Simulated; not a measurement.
# Geometry relaxation, with input and output: GaAu2P2 (part 1 of 2)

The run: geometry relaxation of GaAu2P2 (10 atoms in the cell). Method and program: DFT with PBE, PAW plane waves, no spin polarisation.

The structure is a generated one, with these elements put on the sites of a known structure type; it need not be a known phase.

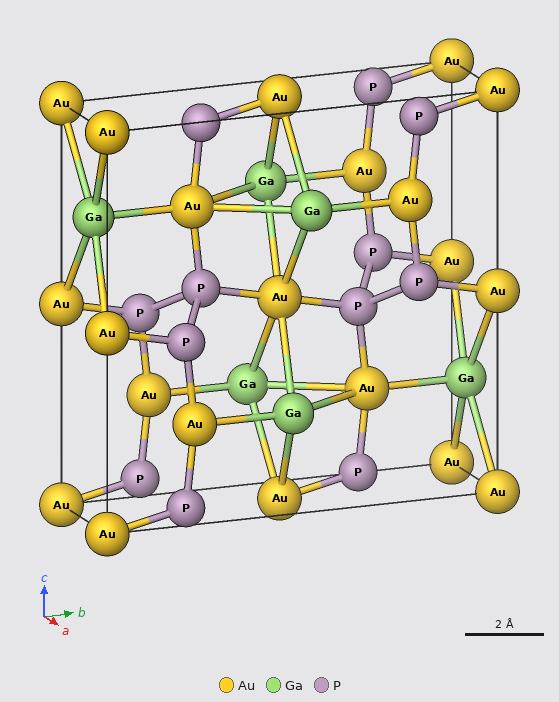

**Figure 1.** The structure as given in the input (ball-and-stick view of the cell 2 times as large as that of the calculation, set on its symmetry axes, seen slightly off an axis).

Input:
```yaml
crystal:
  lattice:
    - [3.083829, 0.0, 0.0]
    - [1.541914, -5.417711, 0.0]
    - [0.0, 0.0, -10.68954]
  atoms:
    - { symbol: Au, position: [0.22403, 0.55194, 0.75] }
    - { symbol: Au, position: [0.77597, 0.44806, 0.25] }
    - { symbol: Au, position: [0.0, 0.0, 0.0] }
    - { symbol: Au, position: [0.0, 0.0, 0.5] }
    - { symbol: Ga, position: [0.47665, 0.0467, 0.75] }
    - { symbol: Ga, position: [0.52335, 0.9533, 0.25] }
    - { symbol: P, position: [0.20138, 0.59724, 0.95605] }
    - { symbol: P, position: [0.79862, 0.40276, 0.45605] }
    - { symbol: P, position: [0.79862, 0.40276, 0.04395] }
    - { symbol: P, position: [0.20138, 0.59724, 0.54395] }
  symmetry: { tolerance: 0.0003 }
kpoints:
  mp_grid: { grid: [7, 7, 2], shift: [0, 0, 0] }
magnetization:
  spin_polarized: false
scf:
  occupations: { method: fermi_dirac }
  lower_state_search: "off"
hamiltonian:
  pseudopotentials: { kind: paw }
  xc: pbe
basis:
  ecutwfc: 420
  fft_grid_basis: typed
relax:
  max_steps: 40
output:
  forces: true
  stress: true
  eigenvalues: true
  bader: true
  populations: true
  elf: true
  write_potential: true
  volumetric_format: npy
  dos:
    e_range: [-12, 8]
    de: 0.05
    projected: { site_lists: { Au: [Au], Ga: [Ga], P: [P] } }
checkpoint:
  read: saved_state
```

Command:
```bash
dft run input.yaml --threads 2 --pin off --max-ram 3584MiB --backend cpu --events-out ev --progress --plain --runs-dir out
```

The program's output:
```
Warning: output.stress: scf.convergence.dr2_threshold = 1e-7 eV (the SCF's general default) is looser than the 1e-9 eV advised for a printed stress (1e-10 eV for each atom of the cell: 10). What an SCF threshold leaves in a stress goes as its square root, and in the free energy as the threshold itself, and one threshold admits the most on a small cell: of the crystals measured, under no hybrid functional and no lock of the moments, on runs that ended without the residual-converged pass, on stresses that held no estimate of that error, the worst erred by over 100 MPa in a component at 1e-7 eV an atom and by under 5 at 1e-10. Every solve of this run answers to scf.convergence.dr2_threshold, and the tensor of one is reported: a single SCF on the reported geometry and on this run's grids (its basis.xc_grid and basis.ecutrho_ratio typed), with scf.convergence.dr2_threshold at 1e-9 eV or tighter, prints it and tightens no other solve. Else set scf.convergence.dr2_threshold to 1e-9 eV or tighter. The threshold is an SCF's pass mark: one that does not reach it within its budget of iterations ends unconverged, or closes short of it on a stop that the run arms, and scf.convergence.dr2_threshold's page says what that costs each kind of run
Warning: checkpoint.read: basis.xc_grid differs: saved 1, current 2 (points along each axis for each point of the dense box; where the key is left out runs that use forces, runs that use the stress, dielectric runs by a finite field, finite-displacement phonons, runs of phonons.displacement_patterns under a GGA or a meta-GGA, phonons by method: dfpt, dielectric runs by the response, runs on support functions, runs on PAW files under a meta-GGA or a hybrid on one, runs at kind: all_electron or under a hybrid on a GGA, runs under a text's formulas of a gradient, and runs on PAW files that evaluate rPW86 or Becke's exchange or LYP's correlation can take a finer level, which can go by the root key accuracy; a number is taken as typed: the saved number, typed, holds this deck to the state's level, where the deck is accepted there); the SCF iterates at this deck's level from the saved density; a trajectory continued from that state goes on on another energy surface; basis.xc_grid: 1, typed and accepted, keeps it on the saved one
Engine: dft, aarch64-unknown-linux-gnu
Pseudopotentials: kind: paw
Pseudopotential: Au, paw, valence charge 19, recommended cutoff 420 eV (normal), Au.paw
Pseudopotential: Ga, paw, valence charge 13, recommended cutoff 420 eV (normal), Ga.paw
Pseudopotential: P, paw, valence charge 5, recommended cutoff 420 eV (normal), P.paw
Functional definition: PBE
  parameter kappa = 0.804
  parameter beta = 0.06672455060314922
  exchange = pbe_x(kappa = kappa, mu = beta*pi^2/3)
  correlation = pbe_c(beta = beta)
Crystal: 10 atoms, lattice volume = 178.593 Å³
Basis set: ecut = 420 eV, 3493 PW (Γ), exchange–correlation on 48×80×144 points (8 copies of the dense FFT grid, shifted against one another)
Bands: 74, of which v1, the nominal top of the filled ones, is band 61 counted from 1 (60 counted from 0)
Symmetry: 8 space group operations
Space group: Cmcm (ITA 63), of the structure as read, at distance tolerance 1.7e-3 Å
k-points: 32 of 98
Non-local potential: Au, projectors of the file, l = 0: 3, l = 1: 2, l = 2: 2, l = 3: 1
Non-local potential: Ga, projectors of the file, l = 0: 2, l = 1: 2, l = 2: 3, l = 3: 1
Non-local potential: P, projectors of the file, l = 0: 2, l = 1: 2, l = 2: 2
PAW form: soft (Blöchl's): semilocal exchange-correlation on the pseudo side does not see the compensation charge
PAW one-centre angular grid: Au, 590 points (default); XC on 64 Gauss nodes
PAW one-centre angular grid: Ga, 590 points (default); XC on 64 Gauss nodes
PAW one-centre angular grid: P, 110 points (default); XC on 64 Gauss nodes
Initial density: read from a saved state, or passed on in memory by an earlier SCF of this step, an earlier step, the calling program or the single point that the run made first
Initial wavefunctions: pseudopotential atomic-orbital guess
Functional: x = pbe(κ = 0.804, μ = 0.2195149727645171), c = pbe(β = 0.06672455060314922)
iter 1 solved again at ethr=6.80e-6 eV; its pass at ethr=3.10e-3 eV (dr2=8.29e-3 eV) is discarded
SCF iter   1: F=—  HF=-63186.120950 eV  |F-HF|=—  |Δ(HF+E_count)|=         —  Δρ=1.59e-3  dr2=6.78e-3  ethr=6.80e-6  ⟨swp⟩=3.2  Hψ=15315  notcnv=0
preconditioner: auto → Kerker (q_TF=auto, 2.560 Å⁻¹)  [metal: Δε(μ)=0.086 eV  Ē_g=11.255 eV  σ=0.100 eV  W_gap=0.21  n_scr=48 (ndim 8)  ℏωp=26.4 eV  f_vac=0.000  D(μ)=1.98/eV (n_scr^D=10)]
SCF iter   2: F=—  HF=-63186.120103 eV  |F-HF|=—  |Δ(HF+E_count)|=   8.47e-4  Δρ=8.34e-4  dr2=2.65e-3  ethr=5.56e-6  ⟨swp⟩=1.0  Hψ=2368  notcnv=0
SCF iter   3: F=—  HF=-63186.119669 eV  |F-HF|=—  |Δ(HF+E_count)|=   4.34e-4  Δρ=2.52e-4  dr2=4.08e-4  ethr=2.17e-6  ⟨swp⟩=2.4  Hψ=3061  notcnv=0
SCF iter   4: F=—  HF=-63186.119571 eV  |F-HF|=—  |Δ(HF+E_count)|=   9.86e-5  Δρ=7.75e-5  dr2=2.34e-5  ethr=3.35e-7  ⟨swp⟩=2.2  Hψ=3424  notcnv=0
SCF iter   5: F=—  HF=-63186.119460 eV  |F-HF|=—  |Δ(HF+E_count)|=   1.11e-4  Δρ=5.15e-5  dr2=4.65e-6  ethr=1.92e-8  ⟨swp⟩=2.0  Hψ=3798  notcnv=0
SCF iter   6: F=—  HF=-63186.119456 eV  |F-HF|=—  |Δ(HF+E_count)|=   3.93e-6  Δρ=1.88e-5  dr2=8.10e-7  ethr=3.81e-9  ⟨swp⟩=2.0  Hψ=3797  notcnv=0
SCF iter   7: F=—  HF=-63186.119456 eV  |F-HF|=—  |Δ(HF+E_count)|=   1.04e-7  Δρ=7.03e-6  dr2=1.01e-7  ethr=6.64e-10  ⟨swp⟩=2.0  Hψ=4221  notcnv=0
SCF iter   8: F=-63186.119455 eV  HF=-63186.119456 eV  |F-HF|=6.81e-9  |Δ(HF+E_count)|=   7.96e-9  Δρ=2.30e-6  dr2=1.09e-8  ethr=8.20e-11  ⟨swp⟩=13.3  Hψ=18149  notcnv=0
SCF 1 converged in 8 iterations: F = -63186.119455 eV  dr2 = 1.09e-8
  greatest PAW one-centre occupation: 1.000 electrons in one spin orbital (limit 2), on the Au atom at site 3 (counted from 0), in its partial waves of l = 0
relax step   1: F+E_penalty+E_count = -63186.11945550 eV  Δ(F+E_penalty+E_count) = +0.000e0 eV  max|allowed force component| = 4.564e-1 eV/Å  Δτ_max = 0.0000 Å  (8 SCF iters, accepted)
Initial density: handed on by an earlier stage of this run
Initial wavefunctions: those handed on with the density
iter 1 solved again at ethr=1.45e-4 eV; its pass at ethr=3.10e-3 eV (dr2=1.77e-1 eV) is discarded
SCF iter   1: F=—  HF=-63186.221086 eV  |F-HF|=—  |Δ(HF+E_count)|=         —  Δρ=9.44e-3  dr2=1.77e-1  ethr=1.45e-4  ⟨swp⟩=2.0  Hψ=8797  notcnv=0  defer=79
preconditioner: auto → Kerker (q_TF=auto, 2.560 Å⁻¹)  [metal: Δε(μ)=0.146 eV  Ē_g=11.240 eV  σ=0.100 eV  W_gap=0.35  n_scr=48 (ndim 8)  ℏωp=26.4 eV  f_vac=0.000  D(μ)=1.89/eV (n_scr^D=10)]
SCF iter   2: F=—  HF=-63186.182154 eV  |F-HF|=—  |Δ(HF+E_count)|=   3.89e-2  Δρ=5.10e-3  dr2=5.37e-2  ethr=1.45e-4  ⟨swp⟩=1.9  Hψ=2772  notcnv=0  defer=79
SCF iter   3: F=—  HF=-63186.167471 eV  |F-HF|=—  |Δ(HF+E_count)|=   1.47e-2  Δρ=5.64e-4  dr2=4.90e-4  ethr=4.40e-5  ⟨swp⟩=2.4  Hψ=3819  notcnv=0  defer=79
SCF iter   4: F=—  HF=-63186.167380 eV  |F-HF|=—  |Δ(HF+E_count)|=   9.17e-5  Δρ=2.64e-4  dr2=2.02e-4  ethr=4.01e-7  ⟨swp⟩=2.8  Hψ=4379  notcnv=0  defer=79
SCF iter   5: F=—  HF=-63186.167278 eV  |F-HF|=—  |Δ(HF+E_count)|=   1.02e-4  Δρ=1.12e-4  dr2=7.38e-5  ethr=1.66e-7  ⟨swp⟩=2.0  Hψ=3671  notcnv=0  defer=79
SCF iter   6: F=-63186.167263 eV  HF=-63186.167265 eV  |F-HF|=2.54e-6  |Δ(HF+E_count)|=   1.27e-5  Δρ=6.29e-5  dr2=7.46e-6  ethr=1.07e-8  ⟨swp⟩=18.4  Hψ=23277  notcnv=0
SCF 2 converged in 6 iterations: F = -63186.167263 eV  dr2 = 7.46e-6
  Residual-converged pass: ⟨swp⟩=1.0  Hψ=2496  notcnv=0  max |occ|·‖R‖ = 7.0e-9 eV (tolerance 1.0e-8 eV)  dr2=7.46e-6  dr2_onsite=5.80e-7  max |Δocc| = 5.2e-11
relax step   2: F+E_penalty+E_count = -63186.16726256 eV  Δ(F+E_penalty+E_count) = -4.781e-2 eV  max|allowed force component| = 1.502e-1 eV/Å  Δτ_max = 0.0934 Å  (6 SCF iters, dr2 threshold 1.30e-5 eV, accepted)
SCF iter   1: F=—  HF=-63186.187916 eV  |F-HF|=—  |Δ(HF+E_count)|=         —  Δρ=4.49e-3  dr2=3.57e-2  ethr=3.60e-4  ⟨swp⟩=3.8  Hψ=5262  notcnv=0  defer=102
preconditioner: auto → Kerker (q_TF=auto, 2.560 Å⁻¹)  [metal: Δε(μ)=0.134 eV  Ē_g=11.233 eV  σ=0.100 eV  W_gap=0.32  n_scr=48 (ndim 8)  ℏωp=26.4 eV  f_vac=0.000  D(μ)=1.85/eV (n_scr^D=10)]
SCF iter   2: F=—  HF=-63186.179769 eV  |F-HF|=—  |Δ(HF+E_count)|=   8.15e-3  Δρ=2.47e-3  dr2=1.06e-2  ethr=2.93e-5  ⟨swp⟩=1.8  Hψ=3331  notcnv=0  defer=102
SCF iter   3: F=—  HF=-63186.176872 eV  |F-HF|=—  |Δ(HF+E_count)|=   2.90e-3  Δρ=2.54e-4  dr2=8.08e-5  ethr=8.68e-6  ⟨swp⟩=2.1  Hψ=4123  notcnv=0  defer=102
SCF iter   4: F=—  HF=-63186.176769 eV  |F-HF|=—  |Δ(HF+E_count)|=   1.03e-4  Δρ=9.58e-5  dr2=3.29e-5  ethr=6.62e-8  ⟨swp⟩=3.0  Hψ=4878  notcnv=0  defer=102
SCF iter   5: F=—  HF=-63186.176763 eV  |F-HF|=—  |Δ(HF+E_count)|=   5.88e-6  Δρ=3.59e-5  dr2=6.91e-6  ethr=2.70e-8  ⟨swp⟩=2.0  Hψ=3172  notcnv=0  defer=102
SCF iter   6: F=-63186.176761 eV  HF=-63186.176762 eV  |F-HF|=2.81e-7  |Δ(HF+E_count)|=   1.00e-6  Δρ=1.91e-5  dr2=7.11e-7  ethr=1.16e-9  ⟨swp⟩=18.2  Hψ=21632  notcnv=0
SCF 3 converged in 6 iterations: F = -63186.176761 eV  dr2 = 7.11e-7
relax step   3: F+E_penalty+E_count = -63186.17676149 eV  Δ(F+E_penalty+E_count) = -9.499e-3 eV  max|allowed force component| = 6.995e-2 eV/Å  Δτ_max = 0.0503 Å  (6 SCF iters, dr2 threshold 1.41e-6 eV, accepted)
SCF iter   1: F=—  HF=-63186.179772 eV  |F-HF|=—  |Δ(HF+E_count)|=         —  Δρ=1.97e-3  dr2=7.48e-3  ethr=5.31e-5  ⟨swp⟩=2.3  Hψ=4360  notcnv=0  defer=100
preconditioner: auto → Kerker (q_TF=auto, 2.560 Å⁻¹)  [metal: Δε(μ)=0.134 eV  Ē_g=11.230 eV  σ=0.100 eV  W_gap=0.32  n_scr=48 (ndim 8)  ℏωp=26.4 eV  f_vac=0.000  D(μ)=1.86/eV (n_scr^D=10)]
SCF iter   2: F=—  HF=-63186.178146 eV  |F-HF|=—  |Δ(HF+E_count)|=   1.63e-3  Δρ=1.01e-3  dr2=2.27e-3  ethr=6.13e-6  ⟨swp⟩=2.0  Hψ=3481  notcnv=0  defer=100
SCF iter   3: F=—  HF=-63186.177525 eV  |F-HF|=—  |Δ(HF+E_count)|=   6.21e-4  Δρ=1.13e-4  dr2=4.43e-5  ethr=1.86e-6  ⟨swp⟩=2.1  Hψ=3735  notcnv=0  defer=100
SCF iter   4: F=—  HF=-63186.177444 eV  |F-HF|=—  |Δ(HF+E_count)|=   8.08e-5  Δρ=5.22e-5  dr2=1.16e-5  ethr=3.63e-8  ⟨swp⟩=2.1  Hψ=3836  notcnv=0  defer=100
SCF iter   5: F=—  HF=-63186.177442 eV  |F-HF|=—  |Δ(HF+E_count)|=   2.17e-6  Δρ=2.96e-5  dr2=2.66e-6  ethr=9.47e-9  ⟨swp⟩=2.0  Hψ=3654  notcnv=0  defer=100
SCF iter   6: F=-63186.177440 eV  HF=-63186.177441 eV  |F-HF|=5.28e-7  |Δ(HF+E_count)|=   7.54e-7  Δρ=1.49e-5  dr2=4.20e-7  ethr=4.35e-10  ⟨swp⟩=16.8  Hψ=20882  notcnv=0
SCF 4 converged in 6 iterations: F = -63186.177440 eV  dr2 = 4.20e-7
relax step   4: F+E_penalty+E_count = -63186.17744036 eV  Δ(F+E_penalty+E_count) = -6.789e-4 eV  max|allowed force component| = 1.217e-2 eV/Å  Δτ_max = 0.0189 Å  (6 SCF iters, dr2 threshold 5.30e-7 eV, accepted)
SCF iter   1: F=—  HF=-63186.177628 eV  |F-HF|=—  |Δ(HF+E_count)|=         —  Δρ=3.74e-4  dr2=2.64e-4  ethr=2.19e-6  ⟨swp⟩=2.2  Hψ=4187  notcnv=0  defer=44
preconditioner: auto → Kerker (q_TF=auto, 2.560 Å⁻¹)  [metal: Δε(μ)=0.127 eV  Ē_g=11.230 eV  σ=0.100 eV  W_gap=0.30  n_scr=48 (ndim 8)  ℏωp=26.4 eV  f_vac=0.000  D(μ)=1.86/eV (n_scr^D=10)]
SCF iter   2: F=—  HF=-63186.177593 eV  |F-HF|=—  |Δ(HF+E_count)|=   3.60e-5  Δρ=1.94e-4  dr2=8.15e-5  ethr=2.17e-7  ⟨swp⟩=2.1  Hψ=3365  notcnv=0  defer=44
SCF iter   3: F=—  HF=-63186.177484 eV  |F-HF|=—  |Δ(HF+E_count)|=   1.09e-4  Δρ=2.44e-5  dr2=1.34e-6  ethr=6.68e-8  ⟨swp⟩=2.2  Hψ=3697  notcnv=0  defer=44
SCF iter   4: F=—  HF=-63186.177484 eV  |F-HF|=—  |Δ(HF+E_count)|=   1.86e-7  Δρ=1.48e-5  dr2=6.31e-7  ethr=8.20e-11  ⟨swp⟩=16.3  Hψ=22218  notcnv=0
SCF iter   5: F=—  HF=-63186.177483 eV  |F-HF|=—  |Δ(HF+E_count)|=   3.23e-7  Δρ=5.77e-6  dr2=1.71e-7  ethr=5.17e-10  ⟨swp⟩=2.0  Hψ=3568  notcnv=0
SCF iter   6: F=-63186.177483 eV  HF=-63186.177483 eV  |F-HF|=1.20e-8  |Δ(HF+E_count)|=   3.55e-8  Δρ=2.75e-6  dr2=2.44e-8  ethr=8.20e-11  ⟨swp⟩=9.8  Hψ=15933  notcnv=0
SCF 5 converged in 6 iterations: F = -63186.177483 eV  dr2 = 2.44e-8
relax step   5: F+E_penalty+E_count = -63186.17748324 eV  Δ(F+E_penalty+E_count) = -4.288e-5 eV  max|allowed force component| = 2.387e-3 eV/Å  Δτ_max = 0.0037 Å  (6 SCF iters, accepted)
```

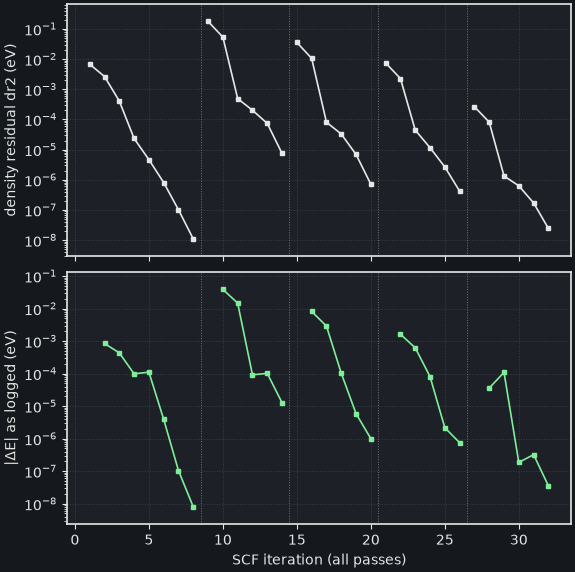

**Figure 2.** Convergence of the self-consistent field: density residual dr2 and size of the energy change against the SCF iteration. The dotted lines part the SCF passes of the relaxation: geometry steps, rejected trials and re-solves on a re-selected basis. The 5 passes take 6 to 8 iterations each, 32 in all.

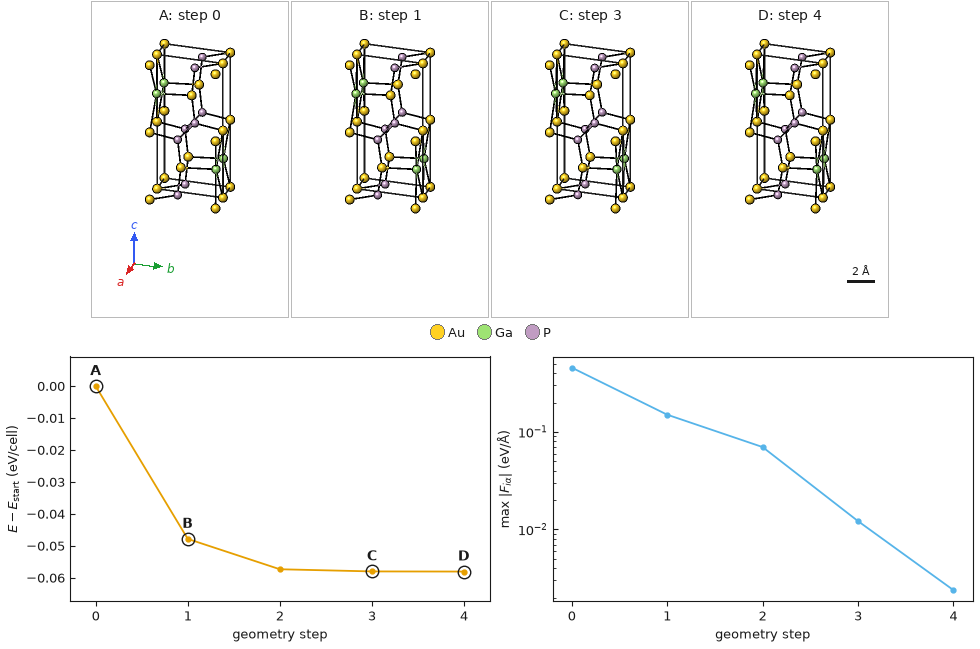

**Figure 3.** Frames of the relaxation (ball-and-stick view of the cell of the calculation, repeated 2 × 1 × 1, seen slightly off an axis) above the curves, on which the letters mark them (the first geometry is step 0 here and step 1 in the log).

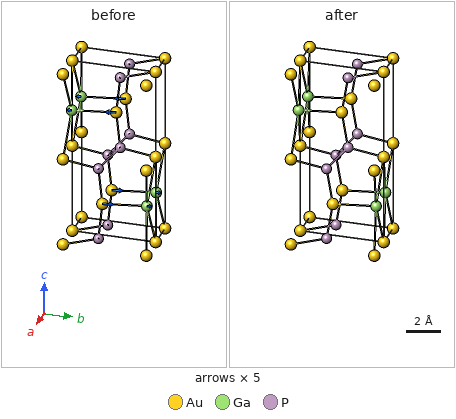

**Figure 4.** Before (left) and after (right) the relaxation, at one scale (ball-and-stick view of the cell of the calculation, repeated 2 × 1 × 1, seen slightly off an axis). The blue arrows give the displacements, magnified 5 times. After 4 geometry steps the energy has fallen by 58.0 meV per cell of the calculation. The largest force component goes from 0.46 to 0.0024 eV/Å. The largest moves, 0.15 Å, are those of Au1 and Au2. Largest moves by element: Au 0.15 Å, Ga 0.07 Å, P 0.02 Å. The cell stays as it was. Among the contacts that change: Au1–Ga5 2.737 → 2.656 Å, Au3–P7 2.232 → 2.246 Å, Au1–P10 2.216 → 2.224 Å, Au3–Ga5 3.096 → 3.091 Å. Among the angles that change: P8–Au2–P9 167.3° → 160.0°, Au2–P8–Au4 108.5° → 112.4°, Ga6–Au2–P8 96.4° → 100.0°. The space group stays Cmcm (No. 63). (Atoms are counted from 1 in the order of the input.)

Cost: the run behind this (10 atoms in its input) took 2.1 min of wall time on 2 threads of Arm Neoverse V1. The host was shared, so the time is rough. The program was a development build.
